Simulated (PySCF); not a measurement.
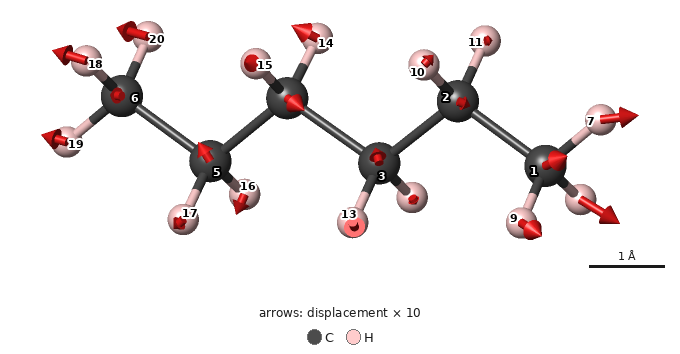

This is a relaxation of C₆H₁₄. The starting structure is drawn; red arrows show the displacements, 10 times their true length. The two geometries are superimposed by the best rigid fit.

The picture is a ball-and-stick view, seen at a tilt.

The start comes from GFN2-xTB. Its atoms were then displaced at random by about 0.01 Å.

Method: PySCF, PBE0-D3(BJ)/def2-SVP geometry optimisation, gas phase. 

Describe the change and its energy.

Answer. The energy falls by 4.71 kcal/mol in 3 geometry steps. The largest move after the best rigid fit is that of an H atom, 0.065 Å. By element the largest moves are H 0.065 Å, C 0.052 Å. Among the contacts that change: C–C 1.576 → 1.522 Å, C–H 1.055 → 1.102 Å, C–H 1.081 → 1.105 Å, C–C 1.507 → 1.523 Å. Among the angles between lasting bonds that change: H–C–H 109.8° → 105.6°, H–C–H 109.3° → 105.5°, C–C–C 110.2° → 113.5°. Cost: 87 s on 1 thread of AMD EPYC (shared host).
